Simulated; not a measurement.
# interstitial Al in Si: molecular dynamics

The plan is to see whether the interstitial stays in its void or moves on. The start is relaxed first. Runs: 180 steps of 3 fs under a Nosé-Hoover thermostat at 1200 K; 130 steps of 2 fs under a Nosé-Hoover thermostat at 1680 K. The host cell (diamond) has 16 atoms; the extra atom is the last.

Program: an electronic-structure code. Level of theory: DFT PBEsol, plane waves, PAW, scalar-relativistic, collinear spin. These are calculated values, not measurements.

## Step 1: The system as given

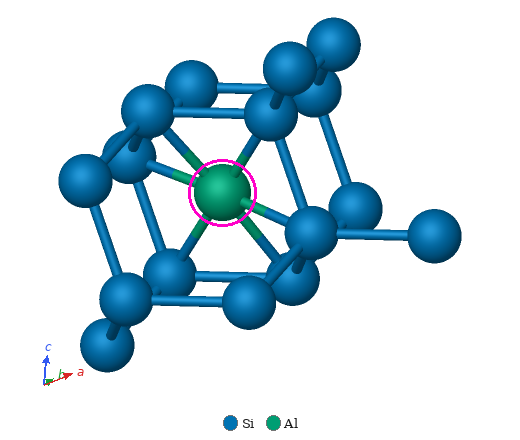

The starting structure, seen slightly off an axis (silicon blue, aluminium teal). Each atom of the cell is drawn once, at one copy chosen for all pictures, so bonds across the cell's faces may be missing. Ringed: Al17.

Structure file:

```
Si Al
1.0
     0.00000    5.43000    5.43000
     5.43000    0.00000    5.43000
     5.43000    5.43000    0.00000
Si Al
16 1
Direct
  0.00000 0.00000 0.00000
  0.12500 0.12500 0.12500
  0.00000 0.00000 0.50000
  0.12500 0.12500 0.62500
  0.00000 0.50000 0.00000
  0.12500 0.62500 0.12500
  0.00000 0.50000 0.50000
  0.12500 0.62500 0.62500
  0.50000 0.00000 0.00000
  0.62500 0.12500 0.12500
  0.50000 0.00000 0.50000
  0.62500 0.12500 0.62500
  0.50000 0.50000 0.00000
  0.62500 0.62500 0.12500
  0.50000 0.50000 0.50000
  0.62500 0.62500 0.62500
  0.81874 0.30635 0.31757
```

## Step 2: Preparing the start

input.yaml reads:

```yaml
crystal:
  lattice:
    - [0.0, 5.43, 5.43]
    - [5.43, 0.0, 5.43]
    - [5.43, 5.43, 0.0]
  atoms:
    - { symbol: Si, position: [0.0, 0.0, 0.0] }
    - { symbol: Si, position: [0.125, 0.125, 0.125] }
    - { symbol: Si, position: [0.0, 0.0, 0.5] }
    - { symbol: Si, position: [0.125, 0.125, 0.625] }
    - { symbol: Si, position: [0.0, 0.5, 0.0] }
    - { symbol: Si, position: [0.125, 0.625, 0.125] }
    - { symbol: Si, position: [0.0, 0.5, 0.5] }
    - { symbol: Si, position: [0.125, 0.625, 0.625] }
    - { symbol: Si, position: [0.5, 0.0, 0.0] }
    - { symbol: Si, position: [0.625, 0.125, 0.125] }
    - { symbol: Si, position: [0.5, 0.0, 0.5] }
    - { symbol: Si, position: [0.625, 0.125, 0.625] }
    - { symbol: Si, position: [0.5, 0.5, 0.0] }
    - { symbol: Si, position: [0.625, 0.625, 0.125] }
    - { symbol: Si, position: [0.5, 0.5, 0.5] }
    - { symbol: Si, position: [0.625, 0.625, 0.625] }
    - { symbol: Al, position: [0.8187391, 0.3063476, 0.3175681], spin: 1.0 }
magnetization:
  spin_polarized: true
basis:
  ecutwfc: 420.0
kpoints:
  mp_grid: { grid: [2, 2, 2] }
hamiltonian:
  xc: pbesol
  pseudopotentials: { kind: paw, paw: { folder: soft_1 } }
scf:
  occupations: { method: fermi_dirac, width: 0.05 }
  lower_state_search: "off"
relax:
  f_tol: 0.08
  max_steps: 25
  adjacent_minimum: "off"
```

Run with:

```bash
$ dft run input.yaml --threads 1 --pin off --max-ram 3072MiB --backend cpu --events-out ev --progress --plain --runs-dir out
```

What it wrote (excerpt; [...] marks lines left out):

```text
Warning: <dir> the record states the generating functional pbe (its physics header spells it `PBE`), which answers neither for hamiltonian.xc's functional nor for the pbesol family's — results may be inconsistent (PPs are generated against a specific XC)
[...]
Warning: RAYON_NUM_THREADS=1 ignored (pool sized by the plan → 1); use --threads N
[...]
Pseudopotentials: kind: paw
Pseudopotential: Si, paw, valence charge 4, recommended cutoff 420 eV (normal), <dir>
Pseudopotential: Al, paw, valence charge 3, recommended cutoff 420 eV (normal), <dir>
Functional definition: PBEsol
[...]
Crystal: 17 atoms, lattice volume = 320.206 Å³
Basis set: ecut = 420 eV, 6231 PW (Γ), exchange–correlation on 108×108×108 points (8 copies of the dense FFT grid, shifted against one another)
Bands: 51, of which v1, the nominal top of the filled ones, is band 34 counted from 1 (33 counted from 0)
Symmetry: 1 space group operations
Space group: P1 (ITA 1), of the structure as read, at distance tolerance 6.8e-5 Å
[...]
spin-set hold released at iteration 7 (site moments contracting): the magnetisation degrees of freedom join the quasi-Newton model from the next iteration; the mixer history was flushed
[...]
WARN: the starting moments were not kept: the SCF closed with an absolute magnetisation of 1.5e-3 μB, where they sum to 1 μB in size (1 site). That is at most 0.1 of that sum. Measured as dr2_m measures the in/out step, that magnetisation stands 3.2e-8 eV from none, at or under the [...]
relax step   1: F+E_penalty+E_count = -10462.92506968 eV  Δ(F+E_penalty+E_count) = +0.000e0 eV  max|allowed force component| = 3.108e0 eV/Å  Δτ_max = 0.0000 Å  (12 SCF iters, dr2 threshold 1.00e-4 eV, accepted)
[...]
Starting moments: Σ|m| = 1 μB on 1 of 17 sites; this step starts from the density that it was given
[...]
spin=Collinear: Kerker preconditioning applied to the charge; magnetization (m = ρ↑ − ρ↓) channel mixes plain (no charge-response kernel on spin).
[...]
SCF iter   4: F=—  HF=-10463.897276 eV  |F-HF|=—  |Δ(HF+E_count)|=   2.20e-5  Δρ=6.75e-5 (↑6.75e-5 ↓6.75e-5)  dr2=1.26e-4  dr2_m=4.40e-8  M=0.000 μB ∫|m|=0.001 μB  β_m=0.91  ethr=1.79e-6  ⟨swp⟩=2.0  Hψ=1334  notcnv=0  defer=124
[...]
```

## Step 3: The output, continued: start relaxed

The log, continued:

```text
relax step   2: F+E_penalty+E_count = -10463.89725866 eV  Δ(F+E_penalty+E_count) = -9.722e-1 eV  max|allowed force component| = 1.274e0 eV/Å  Δτ_max = 0.1478 Å  (5 SCF iters, dr2 threshold 1.00e-4 eV, accepted)
preconditioner: auto → Kerker (q_TF=auto, 2.102 Å⁻¹)  [metal: Δε(μ)=0.105 eV  Ē_g=7.927 eV  σ=0.050 eV  W_gap=0.48  n_scr=58 (ndim 8)  ℏωp=17.0 eV  f_vac=0.000  D(μ)=9.76/eV (n_scr^D=64)]
spin=Collinear: Kerker preconditioning applied to the charge; magnetization (m = ρ↑ − ρ↓) channel mixes plain (no charge-response kernel on spin).
the starting moments were not kept: the SCF closed with an absolute magnetisation of 1.6e-3 μB, where they sum to 1 μB in size (1 site). That is at most 0.1 of that sum. Measured as dr2_m measures the in/out step, that magnetisation stands 7.2e-8 eV from none, at or under the dr2_threshold of 1.0e-4 eV: it is no larger than a step whose dr2_m would equal this threshold.
relax step   3: F+E_penalty+E_count = -10464.22593619 eV  Δ(F+E_penalty+E_count) = -3.287e-1 eV  max|allowed force component| = 2.233e-1 eV/Å  Δτ_max = 0.1545 Å  (6 SCF iters, dr2 threshold 1.00e-4 eV, accepted)
preconditioner: auto → Resta (q_TF=auto, 2.102 Å⁻¹)  ε∞=5.6  [insulator: Δε(μ)=0.196 eV  Ē_g=7.885 eV  σ=0.050 eV  W_gap=0.67  n_scr=58 (ndim 8)  ℏωp=17.0 eV  f_vac=0.000  D(μ)=5.54/eV (n_scr^D=26)  ε∞_Penn≈5.6]
spin=Collinear: Resta preconditioning applied to the charge; magnetization (m = ρ↑ − ρ↓) channel mixes plain (no charge-response kernel on spin).
the starting moments were not kept: the SCF closed with an absolute magnetisation of 2.6e-5 μB, where they sum to 1 μB in size (1 site). That is at most 0.1 of that sum. Measured as dr2_m measures the in/out step, that magnetisation stands 1.2e-11 eV from none, at or under the dr2_threshold of 1.0e-7 eV: it is no larger than a step whose dr2_m would equal this threshold.
relax step   4: F+E_penalty+E_count = -10464.35786427 eV  Δ(F+E_penalty+E_count) = -1.319e-1 eV  max|allowed force component| = 4.698e-1 eV/Å  Δτ_max = 0.2000 Å  (10 SCF iters, accepted)
preconditioner: auto → Kerker (q_TF=auto, 2.102 Å⁻¹)  [metal: Δε(μ)=0.026 eV  Ē_g=7.885 eV  σ=0.050 eV  W_gap=0.13  n_scr=58 (ndim 8)  ℏωp=17.0 eV  f_vac=0.000  D(μ)=4.30/eV (n_scr^D=14)]
spin=Collinear: Kerker preconditioning applied to the charge; magnetization (m = ρ↑ − ρ↓) channel mixes plain (no charge-response kernel on spin).
the starting moments were not kept: the SCF closed with an absolute magnetisation of 3.4e-4 μB, where they sum to 1 μB in size (1 site). That is at most 0.1 of that sum. Measured as dr2_m measures the in/out step, that magnetisation stands 2.3e-9 eV from none, at or under the dr2_threshold of 1.4e-5 eV: it is no larger than a step whose dr2_m would equal this threshold.
relax step   5: F+E_penalty+E_count = -10464.49101237 eV  Δ(F+E_penalty+E_count) = -1.331e-1 eV  max|allowed force component| = 2.568e-1 eV/Å  Δτ_max = 0.1979 Å  (7 SCF iters, dr2 threshold 1.38e-5 eV, accepted)
preconditioner: auto → Resta (q_TF=auto, 2.102 Å⁻¹)  ε∞=5.6  [insulator: Δε(μ)=0.224 eV  Ē_g=7.909 eV  σ=0.050 eV  W_gap=0.54  n_scr=58 (ndim 8)  ℏωp=17.0 eV  f_vac=0.000  D(μ)=4.15/eV (n_scr^D=14)  ε∞_Penn≈5.6]
spin=Collinear: Resta preconditioning applied to the charge; magnetization (m = ρ↑ − ρ↓) channel mixes plain (no charge-response kernel on spin).
the starting moments were not kept: the SCF closed with an absolute magnetisation of 3.8e-4 μB, where they sum to 1 μB in size (1 site). That is at most 0.1 of that sum. Measured as dr2_m measures the in/out step, that magnetisation stands 3.4e-9 eV from none, at or under the dr2_threshold of 2.0e-5 eV: it is no larger than a step whose dr2_m would equal this threshold.
relax step   6: F+E_penalty+E_count = -10464.63148019 eV  Δ(F+E_penalty+E_count) = -1.405e-1 eV  max|allowed force component| = 4.813e-1 eV/Å  Δτ_max = 0.1939 Å  (7 SCF iters, dr2 threshold 1.97e-5 eV, accepted)
preconditioner: auto → Kerker (q_TF=auto, 2.102 Å⁻¹)  [metal: Δε(μ)=0.183 eV  Ē_g=7.947 eV  σ=0.050 eV  W_gap=0.49  n_scr=58 (ndim 8)  ℏωp=17.0 eV  f_vac=0.000  D(μ)=3.79/eV (n_scr^D=14)]
spin=Collinear: Kerker preconditioning applied to the charge; magnetization (m = ρ↑ − ρ↓) channel mixes plain (no charge-response kernel on spin).
preconditioner: auto → Resta (q_TF=auto, 2.102 Å⁻¹)  ε∞=5.6  [insulator: Δε(μ)=0.184 eV  Ē_g=7.946 eV  σ=0.050 eV  W_gap=0.50  n_scr=58 (ndim 8)  ℏωp=17.0 eV  f_vac=0.000  D(μ)=3.85/eV (n_scr^D=14)  ε∞_Penn≈5.6]
spin=Collinear: Resta preconditioning applied to the charge; magnetization (m = ρ↑ − ρ↓) channel mixes plain (no charge-response kernel on spin).
the starting moments were not kept: the SCF closed with an absolute magnetisation of 4.4e-4 μB, where they sum to 1 μB in size (1 site). That is at most 0.1 of that sum. Measured as dr2_m measures the in/out step, that magnetisation stands 4.6e-9 eV from none, at or under the dr2_threshold of 6.9e-5 eV: it is no larger than a step whose dr2_m would equal this threshold.
relax step   7: F+E_penalty+E_count = -10464.84740921 eV  Δ(F+E_penalty+E_count) = -2.159e-1 eV  max|allowed force component| = 3.149e-1 eV/Å  Δτ_max = 0.2000 Å  (6 SCF iters, dr2 threshold 6.92e-5 eV, accepted)
preconditioner: auto → Resta (q_TF=auto, 2.102 Å⁻¹)  ε∞=5.6  [insulator: Δε(μ)=0.217 eV  Ē_g=7.957 eV  σ=0.050 eV  W_gap=0.50  n_scr=58 (ndim 8)  ℏωp=17.0 eV  f_vac=0.000  D(μ)=3.32/eV (n_scr^D=14)  ε∞_Penn≈5.6]
spin=Collinear: Resta preconditioning applied to the charge; magnetization (m = ρ↑ − ρ↓) channel mixes plain (no charge-response kernel on spin).
preconditioner: auto → Kerker (q_TF=auto, 2.102 Å⁻¹)  [metal: Δε(μ)=0.214 eV  Ē_g=7.957 eV  σ=0.050 eV  W_gap=0.50  n_scr=58 (ndim 8)  ℏωp=17.0 eV  f_vac=0.000  D(μ)=3.33/eV (n_scr^D=14)]
spin=Collinear: Kerker preconditioning applied to the charge; magnetization (m = ρ↑ − ρ↓) channel mixes plain (no charge-response kernel on spin).
the starting moments were not kept: the SCF closed with an absolute magnetisation of 5.1e-5 μB, where they sum to 1 μB in size (1 site). That is at most 0.1 of that sum. Measured as dr2_m measures the in/out step, that magnetisation stands 4.1e-11 eV from none, at or under the dr2_threshold of 4.2e-5 eV: it is no larger than a step whose dr2_m would equal this threshold.
relax step   8: F+E_penalty+E_count = -10464.96278319 eV  Δ(F+E_penalty+E_count) = -1.154e-1 eV  max|allowed force component| = 4.434e-2 eV/Å  Δτ_max = 0.2000 Å  (6 SCF iters, dr2 threshold 4.24e-5 eV, accepted)
preconditioner: auto → Kerker (q_TF=auto, 2.102 Å⁻¹)  [metal: Δε(μ)=0.212 eV  Ē_g=7.955 eV  σ=0.050 eV  W_gap=0.49  n_scr=58 (ndim 8)  ℏωp=17.0 eV  f_vac=0.000  D(μ)=3.35/eV (n_scr^D=14)]
spin=Collinear: Kerker preconditioning applied to the charge; magnetization (m = ρ↑ − ρ↓) channel mixes plain (no charge-response kernel on spin).
the starting moments were not kept: the SCF closed with an absolute magnetisation of 4.8e-6 μB, where they sum to 1 μB in size (1 site). That is at most 0.1 of that sum. Measured as dr2_m measures the in/out step, that magnetisation stands 3.1e-13 eV from none, at or under the dr2_threshold of 1.0e-7 eV: it is no larger than a step whose dr2_m would equal this threshold.
relax step   9: F+E_penalty+E_count = -10464.96278340 eV  Δ(F+E_penalty+E_count) = -2.045e-7 eV  max|allowed force component| = 4.423e-2 eV/Å  Δτ_max = 0.0000 Å  (3 SCF iters, accepted)
Magnetization: -0.0000 μB (33.5000 up, 33.5000 down)
Absolute magnetization: 0.0000 μB (∫|ρ↑−ρ↓|, with the PAW one-centre terms)
Spin contamination: 0.0000 ħ² per cell (⟨S²⟩ above its minimum at these occupations)
Per-site moments (μB) at R_I (Å): [(-2.4144406225097206e-9, 0.9604528346938462), (1.8018497069807022e-8, 0.9689774881695392), (-1.9531141897117982e-9, 0.9362738716907928), (-2.1650557783011812e-8, 0.9692325528673026), (1.3938475796395921e-8, 0.936266153848804), (-2.573824511407461e-8, 0.9692049578168455), (-6.33512314737094e-8, 0.9357040611030703), (3.8928848609259214e-8, 0.9357040611030703), (-1.1662171575923633e-8, 0.9599689642765518), (7.709243936659146e-9, 0.9599689642765518), (8.62506039684906e-10, 0.9604522101807006), (2.7496875784139515e-8, 0.9689855141518132), (4.066164629776458e-9, 0.9604381157593678), (1.6684745398226348e-8, 0.9690736960351587), (1.9444062178671894e-8, 0.9362619242117317), (-3.5926124529538555e-8, 0.969208252191222), (5.2778472450288336e-8, 1.0038318951942178)]
Free energy (F): -10464.962783 eV
Harris-Foulkes:  -10464.962783 eV  (|F-HF|=5.27e-9)
[...]
Internal energy: -10464.934077 eV  (E = F + TS)
E sigma→0 (E₀):  -10464.948430 eV
Entropy (-TS):   -0.028706 eV (-1.689 meV/atom)
Fermi energy:    7.142419 eV
--- Per-component energies (eV) ---
  E_band       = 107.065275
  E_kinetic    = 685.078828
  E_local      = -365.562147  (includes V_loc(G=0)·N_el)
  E_nonlocal   = 377.858920
  E_hartree    = 119.872522
  E_xc         = -936.691621
  E_vxc        = -800.222438  (∫ρ·V_xc dr)
  E_paw        = -8421.587132  (= ΣΔE_a)
  E_vpaw       = -29.833778  (= ΣTr[D̂ρ^β])
  E_aug_tail   = 0.000589  (compensation charges beyond the density's cutoff)
  E_ewald      = -1924.428147
  E_core_change = 0.524110  (= ΣΔE_core)
  E_smearing   = -0.028706  (= −TS)
  E_closure    = 0.000000  (closes the sum)
  Σ components = -10464.962783   (vs F -10464.962783, Δ=0.00e0)
--- Forces (eV/Å), atoms counted from 1 ---
  atom   1  Si     0.00786858    -0.01607848    -0.01721914
  atom   2  Si     0.01875677    -0.01384817    -0.01219748
  atom   3  Si     0.01884642    -0.04422923     0.01882197
  atom   4  Si     0.00177240    -0.00484010     0.00200095
  atom   5  Si     0.01672688     0.01554603    -0.04218028
  atom   6  Si     0.00106071     0.00368347    -0.00831855
  atom   7  Si     0.03646098     0.03757748     0.03651148
  atom   8  Si     0.03061795     0.03005893     0.03048192
  atom   9  Si    -0.01129950    -0.00947971    -0.01113168
  atom  10  Si    -0.01538463    -0.01636623    -0.01549336
  atom  11  Si    -0.01715960    -0.01588160     0.00775793
  atom  12  Si    -0.01203364    -0.01384371     0.01846434
  atom  13  Si    -0.01522303     0.00653656    -0.01507897
  atom  14  Si    -0.01192078     0.01557458    -0.01207758
  atom  15  Si    -0.04195252     0.01536219     0.01651705
  atom  16  Si    -0.00862498     0.00355602     0.00115598
  atom  17  Al     0.00149467     0.00667904     0.00199224
  max |Σ_I F_I| component: 7.06e-6 eV/Å
--- Relaxed structure (9 steps of the walk, 9 accepted, 0 SCFs on fresh bases) ---
  F+E_penalty+E_count = -10464.96278340 eV   max|allowed force component| = 4.423e-2 eV/Å
  atoms:
    - { symbol: Si, position: [-0.004536200326984872, -0.0025119390025909755, -0.002049764829616478] }
    - { symbol: Si, position: [0.1259620011283935, 0.11942581498757483, 0.12024675415771627] }
    - { symbol: Si, position: [0.002577680753483134, -0.020335243913241763, 0.5024961597111489] }
    - { symbol: Si, position: [0.12329368300307744, 0.11815672561076443, 0.6232343470902649] }
    - { symbol: Si, position: [0.002621317086608038, 0.5016905511160673, -0.019600000092442754] }
    - { symbol: Si, position: [0.12339372117193365, 0.6227847718635797, 0.11847420061966257] }
    - { symbol: Si, position: [-0.002149453884565139, 0.49749946563244685, 0.4978062708621671] }
    - { symbol: Si, position: [0.11860992821358257, 0.6177946969685697, 0.6185321925874949] }
    - { symbol: Si, position: [0.5004600515295072, -0.0004611548668760346, 0.00037777844659669935] }
    - { symbol: Si, position: [0.6241437620383717, 0.12332829977152693, 0.12406706382926391] }
    - { symbol: Si, position: [0.4980111935463818, -0.002502834516127983, 0.4953867609636171] }
    - { symbol: Si, position: [0.6203272981544867, 0.11942536871366816, 0.6258767476105671] }
    - { symbol: Si, position: [0.49811498726289904, 0.4946416063871366, -0.0019366869533463116] }
    - { symbol: Si, position: [0.6203259908451928, 0.6250049685454422, 0.12024519873329598] }
    - { symbol: Si, position: [0.48047608808209935, 0.5016931261013151, 0.5025425245350472] }
    - { symbol: Si, position: [0.6185188166408738, 0.6227928805464927, 0.6233425637118384] }
    - { symbol: Al, position: [0.86858823475466, 0.3679204960542529, 0.3685259890167246] }
```

It took 2.1 min on 1 thread of Arm Neoverse V1, shared host; peak memory 0.66 GiB.

Step by step:

| step | energy from step 1 (eV/cell) | largest force component (eV/Å) |
| --- | --- | --- |
| 1 | 0.0000 | 3.1079 |
| 2 | -0.9722 | 1.2739 |
| 3 | -1.3009 | 0.2233 |
| 4 | -1.4328 | 0.4698 |
| 5 | -1.5659 | 0.2568 |
| 6 | -1.7064 | 0.4813 |
| 7 | -1.9223 | 0.3149 |
| 8 | -2.0377 | 0.0443 |
| 9 | -2.0377 | 0.0442 |

Step 1 is the start. Step 9 solves the same geometry again.

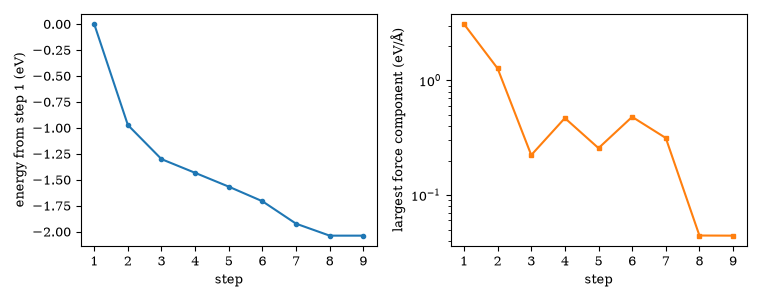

Energy and largest force along the relaxation.

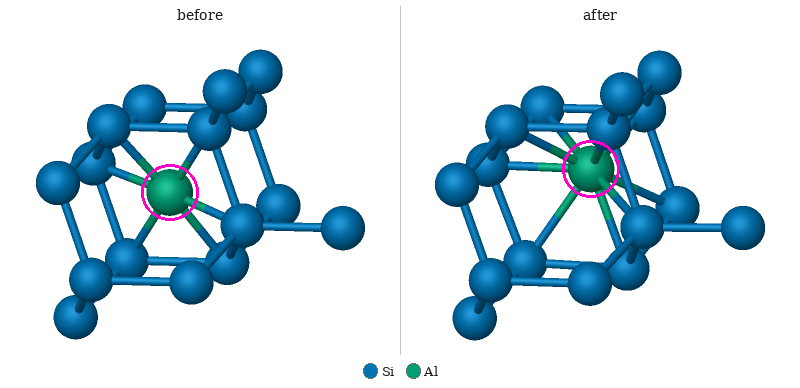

Before and after, at one scale. Each atom of the cell is drawn once, at one copy chosen for all pictures, so bonds across the cell's faces may be missing.

The atom that moved most is Al17, by 1.02 Å.

## Step 4: Run 1

180 steps of 3 fs under a Nosé-Hoover thermostat at 1200 K, from the relaxed start.

input.yaml reads:

```yaml
crystal:
  lattice:
    - [0.0, 5.43, 5.43]
    - [5.43, 0.0, 5.43]
    - [5.43, 5.43, 0.0]
  atoms:
    - { symbol: Si, position: [-0.0045362, -0.00251194, -0.00204976] }
    - { symbol: Si, position: [0.125962, 0.11942581, 0.12024675] }
    - { symbol: Si, position: [0.00257768, -0.02033524, 0.50249616] }
    - { symbol: Si, position: [0.12329368, 0.11815673, 0.62323435] }
    - { symbol: Si, position: [0.00262132, 0.50169055, -0.0196] }
    - { symbol: Si, position: [0.12339372, 0.62278477, 0.1184742] }
    - { symbol: Si, position: [-0.00214945, 0.49749947, 0.49780627] }
    - { symbol: Si, position: [0.11860993, 0.6177947, 0.61853219] }
    - { symbol: Si, position: [0.50046005, -0.00046115, 0.00037778] }
    - { symbol: Si, position: [0.62414376, 0.1233283, 0.12406706] }
    - { symbol: Si, position: [0.49801119, -0.00250283, 0.49538676] }
    - { symbol: Si, position: [0.6203273, 0.11942537, 0.62587675] }
    - { symbol: Si, position: [0.49811499, 0.49464161, -0.00193669] }
    - { symbol: Si, position: [0.62032599, 0.62500497, 0.1202452] }
    - { symbol: Si, position: [0.48047609, 0.50169313, 0.50254252] }
    - { symbol: Si, position: [0.61851882, 0.62279288, 0.62334256] }
    - { symbol: Al, position: [0.86858823, 0.3679205, 0.36852599] }
magnetization:
  spin_polarized: true
basis:
  ecutwfc: 420.0
kpoints:
  mp_grid: { grid: [2, 2, 2] }
hamiltonian:
  xc: pbesol
  pseudopotentials: { kind: paw, paw: { folder: soft_1 } }
scf:
  occupations: { method: fermi_dirac, width: 0.05 }
  lower_state_search: "off"
md:
  timestep: 3.0
  n_steps: 180
  ensemble: nvt_nose_hoover
  temperature: 1200.0
  initial_velocities: maxwell_boltzmann
  seed: 68764
  nose_hoover: { tau: 50.0, chain_length: 1 }
```

Run with:

```bash
$ dft run input.yaml --threads 1 --pin off --max-ram 3072MiB --backend cpu --events-out ev --progress --plain --runs-dir out
```

What it wrote (excerpt; [...] marks lines left out):

```text
Warning: md: disabling space-group detection — thermal motion breaks the input geometry's symmetry, so no spatial operation reduces the k-mesh or symmetrises the density; time reversal is kept, so that k and −k are solved as one point where they differ and the mesh holds both, and exact [...]
Warning: <dir> the record states the generating functional pbe (its physics header spells it `PBE`), which answers neither for hamiltonian.xc's functional nor for the pbesol family's — results may be inconsistent (PPs are generated against a specific XC)
[...]
Warning: RAYON_NUM_THREADS=1 ignored (pool sized by the plan → 1); use --threads N
[...]
Pseudopotentials: kind: paw
[...]
k-points: 8
[...]
SCF iter   1: F=—  HF=-10467.041113 eV  |F-HF|=—  |Δ(HF+E_count)|=         —  Δρ=2.27e-2 (↑2.27e-2 ↓2.27e-2)  dr2=6.91e0  dr2_m=0.00e0  M=0.000 μB ∫|m|=0.000 μB  β_m=0.30  ethr=3.10e-3  ⟨swp⟩=9.9  Hψ=2467  notcnv=0  defer=5
[...]
spin=Collinear: Resta preconditioning applied to the charge; magnetization (m = ρ↑ − ρ↓) channel mixes plain (no charge-response kernel on spin).
[...]
md step     0: t =     0.00 fs  T =  1200.0 K  F+E_penalty+E_count = -10464.96278340 eV  E_kin = 2.481792 eV  conserved = -10462.48099142 eV  (10 SCF iters)
[...]
md step     2: t =     6.00 fs  T =   977.3 K  F+E_penalty+E_count = -10464.49470063 eV  E_kin = 2.021117 eV  conserved = -10462.47469760 eV  (6 SCF iters)
[...]
md step     3: t =     9.00 fs  T =   750.8 K  F+E_penalty+E_count = -10464.01454788 eV  E_kin = 1.552799 eV  conserved = -10462.46607001 eV  (6 SCF iters)
```

## Step 5: More of the same log: dynamics from the start

The log, continued (excerpt; [...] marks lines left out):

```text
md step     4: t =    12.00 fs  T =   526.4 K  F+E_penalty+E_count = -10463.53544731 eV  E_kin = 1.088703 eV  conserved = -10462.45688441 eV  (6 SCF iters)
[...]
md step    18: t =    54.00 fs  T =   604.6 K  F+E_penalty+E_count = -10463.02047845 eV  E_kin = 1.250319 eV  conserved = -10462.45817280 eV  (6 SCF iters)
[...]
  atom   4  Si     0.02732123     0.24987502     0.23749115
  atom   5  Si    -0.52826770    -0.16864184    -0.87636077
  atom   6  Si     1.44898923    -0.15940537    -0.24064579
  atom   7  Si     0.46870777    -0.57688466     0.78715275
  atom   8  Si     0.15729199    -0.31575499     0.02211868
[...]
--- MD trajectory: 180 steps, t = 0.0 → 540.0 fs ---
  final state: T = 958.3 K   F+E_penalty+E_count = -10461.57654679 eV   E_kin = 1.981967 eV
  conserved energy: peak-to-peak 7.855e-2 eV (4.621e-3 eV/atom) over 540.0 fs
```

Wall time 19 min (1 thread of Arm Neoverse V1, shared host); peak memory 0.62 GiB.

(Part 1 of 3 ends here.)
